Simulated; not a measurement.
# ZnBr2 (model cell, started as rutile): phonon inputs changed

Aim: a phonon run on ZnBr2 (model cell, started as rutile) at the usual settings, then tests of other inputs against it.

Method: DFT PBEsol, scalar-relativistic, plane waves, PAW.

The structure was built from a prototype and need not be the compound's stable phase.

**1. Set-up**

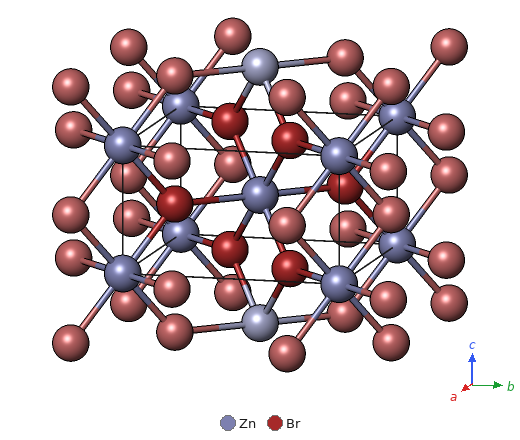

Start, viewed slightly off an axis; zinc blue, bromine red. Some periodic images of atoms are drawn too.

**2. Phonons on a q mesh**

The cell comes from relaxations at this level that are not shown. The mesh has a single point along some directions, so zone-edge points there are not solved. Linear response on a 1×1×2 q mesh gives force constants as far as a supercell of that size would.

Input file input.yaml:

```yaml
crystal:
  lattice:
    - [6.3778174714, 0.0, 0.0]
    - [0.0, 6.3778174714, 0.0]
    - [0.0, 0.0, 3.7095408363]
  atoms:
    - { symbol: Zn, position: [0.0, 0.0, 0.0] }
    - { symbol: Zn, position: [0.5, 0.5, 0.5] }
    - { symbol: Br, position: [0.3103537835, 0.3103537835, 0.0] }
    - { symbol: Br, position: [0.6896462165, 0.6896462165, 0.0] }
    - { symbol: Br, position: [0.8103537835, 0.1896462165, 0.5] }
    - { symbol: Br, position: [0.1896462165, 0.8103537835, 0.5] }
kpoints:
  mp_grid: { grid: [4, 4, 6] }
hamiltonian:
  xc: pbesol
scf:
  occupations: { method: fixed }
output:
  eigenvalues: true
phonons:
  method: dfpt
  dielectric: true
  rigid_motions: translations
  raman: true
  qmesh: [1, 1, 2]
  temperatures: { t_max: 1000, t_step: 50 }
  qpath:
    path:
      - [[0.0, 0.0, 0.0], [0.0, 0.5, 0.0], [0.5, 0.5, 0.0], [0.0, 0.0, 0.0], [0.0, 0.0, 0.5], [0.0, 0.5, 0.5], [0.5, 0.5, 0.5], [0.0, 0.0, 0.5]]
      - [[0.0, 0.5, 0.0], [0.0, 0.5, 0.5]]
      - [[0.5, 0.5, 0.0], [0.5, 0.5, 0.5]]
    npoints: 10
```

Launch:

```bash
$ dft run input.yaml --threads 8 --pin off --max-ram 14336MiB --backend cpu --events-out ev --progress --plain --runs-dir out
```

Numbers of over 12 decimals in the logs are rounded to 6 here.

Log:

```text
Warning: phonons: the dynamical matrix that this run interpolates holds no multipole term above the dipole-dipole one, and a site of this crystal is no centre of inversion, so its interpolated transverse optical and acoustic branches and sound speeds can stay off near Gamma, and the density of states and the thermodynamics with them. What a run solves at a wave vector of phonons.qpoints, Gamma apart, where the deck admits one, is free of this, and under fd what a larger phonons.supercell samples
Engine: dft, x86_64-unknown-linux-gnu
Pseudopotentials: kind: paw
Pseudopotential: Zn, paw, valence charge 12, recommended cutoff 420 eV (normal), Zn.paw
Pseudopotential: Br, paw, valence charge 7, recommended cutoff 420 eV (normal), Br.paw
Functional definition: PBEsol
  exchange = pbesol_x
  correlation = pbesol_c
Crystal: 6 atoms, lattice volume = 150.891 Å³
Basis set: ecut = 420 eV, 2969 PW (Γ), exchange–correlation on 96×96×60 points (8 copies of the dense FFT grid, shifted against one another)
Bands: 32, of which v1, the nominal top of the filled ones, is band 26 counted from 1 (25 counted from 0)
Symmetry: 16 space group operations
k-points: 52 of 96 (irreducible under 1 space group operation, time reversal used)
Non-local potential: Zn, projectors of the file, l = 0: 2, l = 1: 2, l = 2: 3, l = 3: 1
Non-local potential: Br, projectors of the file, l = 0: 2, l = 1: 2, l = 2: 2
PAW form: soft (Blöchl's): semilocal exchange-correlation on the pseudo side does not see the compensation charge
PAW frozen core: Zn, regenerated for the run's functional, and the local potential with it (the file was generated under x = pbe(κ = 0.804, μ = 0.219515), c = pbe(β = 0.066725))
PAW frozen core: Br, regenerated for the run's functional, and the local potential with it (the file was generated under x = pbe(κ = 0.804, μ = 0.219515), c = pbe(β = 0.066725))
PAW one-centre angular grid: Zn, 590 points (default); XC on 64 Gauss nodes
PAW one-centre angular grid: Br, 110 points (default); XC on 64 Gauss nodes
Initial density: superposition of atomic densities (neutral atoms: chi_scale 0, normalization atom), corrected by the library's trained network
Initial wavefunctions: pseudopotential atomic-orbital guess
Functional: x = pbesol(κ = 0.804, μ = 0.123457), c = pbesol(β = 0.046)
SCF iter   1: F=—  HF=-17512.164432 eV  |F-HF|=—  |Δ(HF+E_count)|=         —  Δρ=3.34e-3  dr2=1.58e-2  ethr=1.77e-3  ⟨swp⟩=5.9  Hψ=7235  notcnv=0  defer=210
preconditioner: auto → Resta (q_TF=auto, 2.284 Å⁻¹)  ε∞=4.8  [insulator: Δε(μ)=1.734 eV  Ē_g=11.163 eV  n_scr=38 (ndim 8)  ℏωp=21.8 eV  f_vac=0.049  ε∞_Penn≈4.8]
SCF iter   2: F=—  HF=-17512.161998 eV  |F-HF|=—  |Δ(HF+E_count)|=   2.43e-3  Δρ=1.41e-3  dr2=4.83e-3  ethr=3.03e-5  ⟨swp⟩=2.2  Hψ=3429  notcnv=0  defer=208
SCF iter   3: F=—  HF=-17512.161338 eV  |F-HF|=—  |Δ(HF+E_count)|=   6.59e-4  Δρ=1.15e-3  dr2=1.04e-3  ethr=9.29e-6  ⟨swp⟩=2.4  Hψ=2861  notcnv=0  defer=208
SCF iter   4: F=—  HF=-17512.160890 eV  |F-HF|=—  |Δ(HF+E_count)|=   4.48e-4  Δρ=2.16e-4  dr2=4.96e-5  ethr=2.00e-6  ⟨swp⟩=2.0  Hψ=2813  notcnv=0  defer=208
SCF iter   5: F=—  HF=-17512.160902 eV  |F-HF|=—  |Δ(HF+E_count)|=   1.23e-5  Δρ=7.42e-5  dr2=1.34e-5  ethr=9.54e-8  ⟨swp⟩=2.0  Hψ=2913  notcnv=0  defer=193
SCF iter   6: F=—  HF=-17512.160900 eV  |F-HF|=—  |Δ(HF+E_count)|=   2.69e-6  Δρ=1.69e-5  dr2=5.91e-7  ethr=2.58e-8  ⟨swp⟩=2.5  Hψ=3084  notcnv=0  defer=129
SCF iter   7: F=—  HF=-17512.160901 eV  |F-HF|=—  |Δ(HF+E_count)|=   1.34e-6  Δρ=3.34e-6  dr2=2.22e-8  ethr=1.14e-9  ⟨swp⟩=2.4  Hψ=2850  notcnv=0  defer=109
SCF iter   8: F=—  HF=-17512.160901 eV  |F-HF|=—  |Δ(HF+E_count)|=   1.29e-8  Δρ=7.90e-7  dr2=1.92e-9  ethr=4.27e-11  ⟨swp⟩=2.0  Hψ=2744  notcnv=0  defer=109
SCF iter   9: F=-17512.160901 eV  HF=-17512.160901 eV  |F-HF|=1.56e-10  |Δ(HF+E_count)|=   2.22e-9  Δρ=2.01e-7  dr2=9.11e-11  ethr=1.00e-12  ⟨swp⟩=14.3  Hψ=13952  notcnv=0
SCF 1 converged in 9 iterations: F = -17512.160901 eV  dr2 = 9.11e-11
  greatest PAW one-centre occupation: 0.989 electrons in one spin orbital (limit 2), on the Zn atom at site 0 (counted from 0), in its partial waves of l = 2
DFPT response loops at Γ: preconditioner auto → Resta (q_TF=auto, 2.284 Å⁻¹)  ε∞=5.8 (no band partly filled); β = 1.00, the filter's whole step (`scf.mixing.beta` (0.50) is not read by the response loops at its default; to damp them type it under 1.00, their step now; it binds the ground state too); Broyden in place of MSR1
── the response to a field inside a basis, on 8×8×12 k-points: an SCF that follows is theirs, and a resumed run solves both again ──
Bands: 27, of which v1, the nominal top of the filled ones, is band 26 counted from 1 (25 counted from 0)
k-points: 60
Initial density: handed on by an earlier stage of this run
Initial wavefunctions: pseudopotential atomic-orbital guess (no wavefunctions were taken with the density)
Eigensolver: Dense (60 Hₖ)
SCF iter   1: F=—  HF=-17512.130995 eV  |F-HF|=—  |Δ(HF+E_count)|=         —  Δρ=2.05e-4  dr2=2.33e-5  ethr=1.00e-1
preconditioner: auto → Resta (q_TF=auto, 2.284 Å⁻¹)  ε∞=7.4  [insulator: Δε(μ)=1.873 eV  Ē_g=8.647 eV  n_scr=38 (ndim 8)  ℏωp=21.8 eV  f_vac=0.048  ε∞_Penn≈7.4]
SCF iter   2: F=—  HF=-17512.131009 eV  |F-HF|=—  |Δ(HF+E_count)|=   1.41e-5  Δρ=1.37e-4  dr2=1.22e-5  ethr=4.49e-8
SCF iter   3: F=—  HF=-17512.131015 eV  |F-HF|=—  |Δ(HF+E_count)|=   6.24e-6  Δρ=5.72e-5  dr2=2.45e-6  ethr=2.34e-8
SCF iter   4: F=—  HF=-17512.131013 eV  |F-HF|=—  |Δ(HF+E_count)|=   2.25e-6  Δρ=6.77e-6  dr2=4.41e-8  ethr=4.71e-9
SCF iter   5: F=—  HF=-17512.131013 eV  |F-HF|=—  |Δ(HF+E_count)|=   1.09e-7  Δρ=1.96e-6  dr2=6.24e-9  ethr=8.48e-11
SCF iter   6: F=—  HF=-17512.131013 eV  |F-HF|=—  |Δ(HF+E_count)|=   4.58e-9  Δρ=5.09e-7  dr2=7.70e-10  ethr=1.20e-11
SCF iter   7: F=-17512.131013 eV  HF=-17512.131013 eV  |F-HF|=6.18e-11  |Δ(HF+E_count)|=  7.60e-10  Δρ=1.49e-7  dr2=7.77e-11  ethr=1.48e-12
SCF 1 converged in 7 iterations: F = -17512.131013 eV  dr2 = 7.77e-11
  greatest PAW one-centre occupation: 0.989 electrons in one spin orbital (limit 2), on the Zn atom at site 1 (counted from 0), in its partial waves of l = 2
DFPT response loops at Γ: preconditioner auto → Resta (q_TF=auto, 2.284 Å⁻¹)  ε∞=5.7 (no band partly filled); β = 1.00, the filter's whole step (`scf.mixing.beta` (0.50) is not read by the response loops at its default; to damp them type it under 1.00, their step now; it binds the ground state too); Broyden in place of MSR1
DFPT response loops at Γ: mixed as the last ones told, above
[...]
Γ frequencies (cm⁻¹): -46.08 -46.08 -3.44 0.00 0.00 0.00 59.96 76.82 85.60 85.60 87.97 87.97 150.18 164.04 170.11 187.30 194.95 194.95
  ε∞ (high-frequency dielectric tensor):
        4.936162     0.000000     0.000000
        0.000000     4.936162     0.000000
        0.000000     0.000000     5.176417
  softest optical mode at Γ: -46.08 cm⁻¹; the repairs (sum rule, projections) moved no ω² at Γ by more than (1.32 cm⁻¹)²
  Born effective charges Z* (e; rows j = field, columns β = displacement):
    site 0:
         2.60552    0.42114    0.00000
         0.42114    2.60552    0.00000
         0.00000    0.00000    2.89768
    site 1:
         2.60552   -0.42114    0.00000
        -0.42114    2.60552    0.00000
         0.00000    0.00000    2.89768
    site 2:
        -1.30276   -0.69790    0.00000
        -0.69790   -1.30276    0.00000
         0.00000    0.00000   -1.44884
    site 3:
        -1.30276   -0.69790    0.00000
        -0.69790   -1.30276    0.00000
         0.00000    0.00000   -1.44884
    site 4:
        -1.30276    0.69790    0.00000
         0.69790   -1.30276    0.00000
         0.00000    0.00000   -1.44884
    site 5:
        -1.30276    0.69790    0.00000
         0.69790   -1.30276    0.00000
         0.00000    0.00000   -1.44884
  Z* charge neutrality: 6.474e-3 e pre-enforcement
  solved inside a basis spanned on kpoints, on 8×8×12 k-points transformed towards the longest dipole: ε∞ is read to err by 2.6e-2, Z* by 3.3e-2 e (field_mesh: kpoints solves on kpoints); Z* is corrected for what the basis lacks
  Raman tensors (in the event stream and the table raman_tensors.tsv): an entry may err by 8.8e-3 Å², one of the second-order susceptibility by 1.0e-18 pm/V (basis, points and sum rule); their sum over the sites missed zero by 1.776e-15 Å² ahead of its enforcement
  optical modes at Γ without the LO–TO term, one row a degenerate level:
      ω (cm⁻¹)  modes    IR ((D/Å)²/amu)  static Raman (Å⁴/amu)  depolarisation
        -46.08      2            10.7218                 0.0000               —
         -3.44      1             0.0000                 0.2803           0.750
         59.96      1             0.0000                 0.0000               —
         76.82      1             0.0000                 0.0000               —
         85.60      2             0.2517                 0.0000               —
         87.97      2             0.0000                 4.3397           0.750
        150.18      1             0.0000               238.2765           0.012
        164.04      1             8.3502                 0.0000               —
        170.11      1             0.0000                 0.0000               —
        187.30      1             0.0000                 8.5310           0.750
        194.95      2             3.9044                 0.0000               —
  optical modes at Γ + LO–TO along q̂ = [1.0000, 0.0000, 0.0000]:
      ω (cm⁻¹)  modes    IR ((D/Å)²/amu)  static Raman (Å⁴/amu)  depolarisation
        -46.08      1             5.3609                 0.0000               —
         -3.44      1             0.0000                 0.2803           0.750
         59.96      1             0.0000                 0.0000               —
         76.82      1             0.0000                 0.0000               —
         81.78      1             0.3218                 0.0000               —
         85.60      1             0.1259                 0.0000               —
         87.97      2             0.0000                 4.3397           0.750
        107.34      1             3.1481                 0.0000               —
        150.18      1             0.0000               238.2765           0.012
        164.04      1             8.3502                 0.0000               —
        170.11      1             0.0000                 0.0000               —
        187.30      1             0.0000                 8.5310           0.750
        194.95      1             1.9522                 0.0000               —
        215.18      1             3.9690                 0.0000               —
  optical modes at Γ + LO–TO along q̂ = [0.0000, 1.0000, 0.0000]:
      ω (cm⁻¹)  modes    IR ((D/Å)²/amu)  static Raman (Å⁴/amu)  depolarisation
        -46.08      1             5.3609                 0.0000               —
         -3.44      1             0.0000                 0.2803           0.750
         59.96      1             0.0000                 0.0000               —
         76.82      1             0.0000                 0.0000               —
         81.78      1             0.3218                 0.0000               —
         85.60      1             0.1259                 0.0000               —
         87.97      2             0.0000                 4.3397           0.750
        107.34      1             3.1481                 0.0000               —
        150.18      1             0.0000               238.2765           0.012
        164.04      1             8.3502                 0.0000               —
        170.11      1             0.0000                 0.0000               —
        187.30      1             0.0000                 8.5310           0.750
        194.95      1             1.9522                 0.0000               —
        215.18      1             3.9690                 0.0000               —
  optical modes at Γ + LO–TO along q̂ = [0.0000, 0.0000, 1.0000]:
      ω (cm⁻¹)  modes    IR ((D/Å)²/amu)  static Raman (Å⁴/amu)  depolarisation
        -46.08      2            10.7218                 0.0000               —
         -3.44      1             0.0000                 0.2803           0.750
         59.96      1             0.0000                 0.0000               —
         76.82      1             0.0000                 0.0000               —
         85.60      2             0.2517                 0.0000               —
         87.97      2             0.0000                 4.3397           0.750
        150.18      1             0.0000               238.2765           0.012
        170.11      1             0.0000                 0.0000               —
        187.30      1             0.0000                 8.5310           0.750
        194.95      2             3.9044                 0.0000               —
        222.96      1             8.3502                 0.0000               —
--- Phonons (arbitrary-q DFPT): 2 irreducible q on the 1×1×2 mesh ---
  q = [0.0000, 0.0000, 0.0000] (star 1, of the zone-centre solve; hermiticity 8.77e-6, symmetrization 4.14e-6): -46.08 -46.08 -3.44 -0.00 -0.00 -0.00 59.96 76.82 85.60 85.60 87.97 87.97 150.18 164.04 170.11 187.30 194.95 194.95
  q = [0.0000, 0.0000, -0.5000] (star 1, 4 solved perturbations in 136 linear systems a pass and spin channel, the states on 40 of 96 k-point pairs; hermiticity 2.93e-7, symmetrization 1.08e-12): -51.01 -51.01 49.98 49.98 51.78 51.78 67.32 67.32 106.37 106.37 137.38 137.38 154.98 154.98 173.51 173.51 205.29 205.29
  sum rule: each row above includes the acoustic sum rule's correction from the zone centre's row sums; it moved no ω² by more than (0.39 cm⁻¹)²
  mesh force constants: q→R imaginary residual 0.00e0; ASR residual 3.614e-5 → 0.000e0 eV/Å²; symmetrization residual 4.441e-15 eV/Å²
  interpolated dispersion: 94 rows × 18 modes
  density of states and harmonic sums: on the 10×10×18 q-mesh, interpolated from the force constants of a 1×1×2 supercell (with the dipole–dipole term)
  largest difference from the sums on the solved wave vectors: F 6.83e-1 eV, S 9.12e-4 and C_V 2.29e-4 eV/K
  zero-point energy: 0.113567 eV/cell   skipped modes (ω ≤ 0): 285, of them read as no rigid motion or as one in doubt: 282 (1.337e0 modes/cell left out, lowest -52.48 cm⁻¹)   left out of the sums: 7.44e-2 of the cell's modes: C_V's classical limit lies that fraction below 3 k_B per atom; for a crystal, a wire or a layer, F and S can be off by more, and a phonons.interpolated_qmesh denser along its periods is the remedy for the sampling
[key lines of the parts left out:]
SCF converged after 9 iterations
Free energy (F): -17512.160901 eV
Fermi energy:    3.815383 eV
```

Run time: 3.2 min. Hardware: 8 threads of Intel Xeon 6975P-C (Granite Rapids), shared host; peak memory 3.6 GiB; 20 min of CPU time.

In the SCF lines HF is the Harris–Foulkes energy and dr2 the Hartree energy of the density residual, in eV; the loop may stop once dr2 is under the threshold and the program's other checks hold. Hψ counts applications of the Hamiltonian.

Numbers from this step:

```yaml
gap_on_the_k_mesh: 1.788 eV
volume_per_atom: 25.15 Å³
sum_rule_residual_before_enforcement: 3.61e-5 eV/Å²
miss_of_the_charge_sum_rule: 0.006474 e
estimated_error_of_the_dielectric_tensor: 0.02650
estimated_error_of_the_born_charges: 0.03295 e
point_group: 4/mmm
highest_optical_mode_at_the_zone_centre_no_lo_to_term: 194.9 cm⁻¹
lowest_optical_zone_centre_mode: -46.08 cm⁻¹
mean_high_frequency_dielectric_constant: 5.016
largest_born_charge_third_of_the_trace: 2.703 e
top_of_the_zone_centre_spectrum_with_the_field: 223.0 cm⁻¹
lowest_mode_on_the_q_mesh_acoustic_modes_at_gamma_apart: -51.01 cm⁻¹
highest_frequency_at_a_solved_wavevector_no_lo_to_term_at_gamma: 205.3 cm⁻¹
```

Frequencies (cm⁻¹) solved at each irreducible wavevector; negative means imaginary. Frequencies by wavevector, by row:

| q in reciprocal lattice units | star | mode 1 | mode 2 | mode 3 | mode 4 | mode 16 | mode 17 | mode 18 |
| --- | --- | --- | --- | --- | --- | --- | --- | --- |
| 0 0 0 | 1 | -46.1 | -46.1 | -3.4 | 0 | 187.3 | 194.9 | 194.9 |
| 0 0 -0.5 | 1 | -51 | -51 | 50 | 50 | 173.5 | 205.3 | 205.3 |

Symmetry leaves 2 wavevectors to solve. The lowest mode among them, the acoustic zeros apart, lies at q = (0, 0, -0.5) and is imaginary, 51.0i cm⁻¹, so the energy falls along it.

The log warns of the k mesh: “the force constants stand on the 4×4×6 k-mesh, whose period is 9.90 times the interband length at k = (0.0000, 0.0000, 0.0000), direct gap 1.788 eV, under 14: take them and everything formed from them as unconverged”.

(Continued in part 2 of 2.)

[Logs are printed without paths, hosts, clocks, repeated set-up lines and the standing remarks that a program may print on its own settings, such as how far it seeks lower states.]

[Hosts, paths, dates, database ids (printed as entryN), source tags and the programs' standing remarks are cut or masked in the printed files.]
